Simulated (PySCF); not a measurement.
C₄H₅FOSi

```yaml
atoms:
  - { symbol: O, position_ang: [-1.0110, -2.3390, 0.3552] }
  - { symbol: C, position_ang: [-0.4783, -1.2618, 0.2403] }
  - { symbol: C, position_ang: [0.9771, -1.0679, 0.1777] }
  - { symbol: C, position_ang: [1.3815, 0.1713, -0.1087] }
  - { symbol: F, position_ang: [2.6799, 0.4837, -0.2193] }
  - { symbol: Si, position_ang: [-0.0375, 1.4083, -0.3519] }
  - { symbol: C, position_ang: [-1.2612, 0.0417, 0.1374] }
  - { symbol: H, position_ang: [1.6286, -1.9137, 0.3340] }
  - { symbol: H, position_ang: [-0.1267, 1.8375, -1.7458] }
  - { symbol: H, position_ang: [0.0578, 2.5269, 0.5836] }
  - { symbol: H, position_ang: [-1.7111, 0.2203, 1.1157] }
  - { symbol: H, position_ang: [-2.0978, -0.1080, -0.5442] }
```

Geometry: GFN2-xTB.

Level of theory: PBE0/pcSseg-1, SCF density, gas phase, non-relativistic in PySCF 2.14.0.

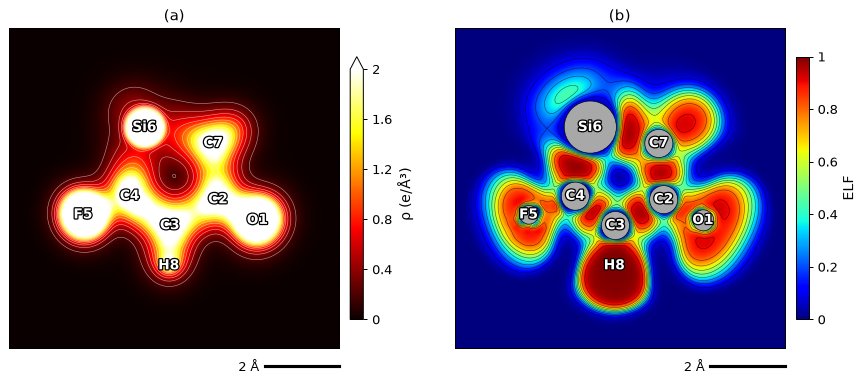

Figure 1. (a) electron density; (b) electron localisation function on the plane of atoms C2, C3 and C4. Grey discs cover the atomic cores in the ELF map.

> What does the map show?

The plane passes through O, C, F, Si and H nuclei. C–O (1.21 Å): ρ is about 3.3 e/Å³ halfway; the ELF peaks at about 0.85 between the atoms; a short, multiple covalent bond. C–C (1.33 Å): ρ is about 2.3 e/Å³ halfway; the ELF peaks at about 0.95 between the atoms (a multiple bond). C–F (1.34 Å): ρ at the midpoint is about 2.3 e/Å³; the ELF peaks at about 0.85 between the atoms, as expected for a polar covalent bond. C–Si (1.90 Å): the density is about 0.92 e/Å³ at the midpoint; the ELF peaks at about 1 between the atoms; a covalent bond. C–H (1.08 Å): ρ at the midpoint is about 2 e/Å³; the ELF climbs to about 1 towards the hydrogen, as it does in any bond to H (a covalent bond by its length). The ELF also peaks beside O1 and F5, away from the bonds: lone-pair regions.

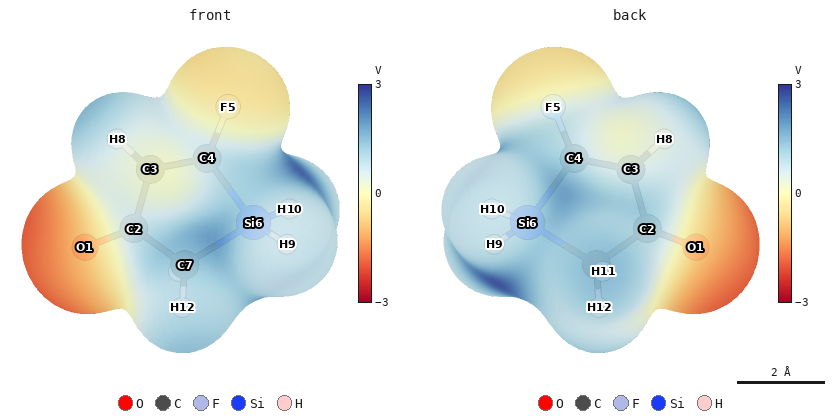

Figure 2. The electrostatic potential painted on the density surface at 0.004 e/bohr³, seen from the front and from behind; red is negative and blue positive.

> Where is the surface potential most negative and most positive?

The most negative region (about −1.9 V) lies over O1, the most positive (about +2.6 V) over Si6. O1 is a likely acceptor of a hydrogen bond.

> What dipole moment does the calculation give?

Its dipole moment is 2.92 D.

Time and hardware: the PBE0/pcSseg-1 NMR shielding run behind this (12 atoms in its input) took 21 s on one thread of Arm Neoverse V2, with a peak memory of 0.71 GiB. The host was shared with other jobs, which can slow a run.
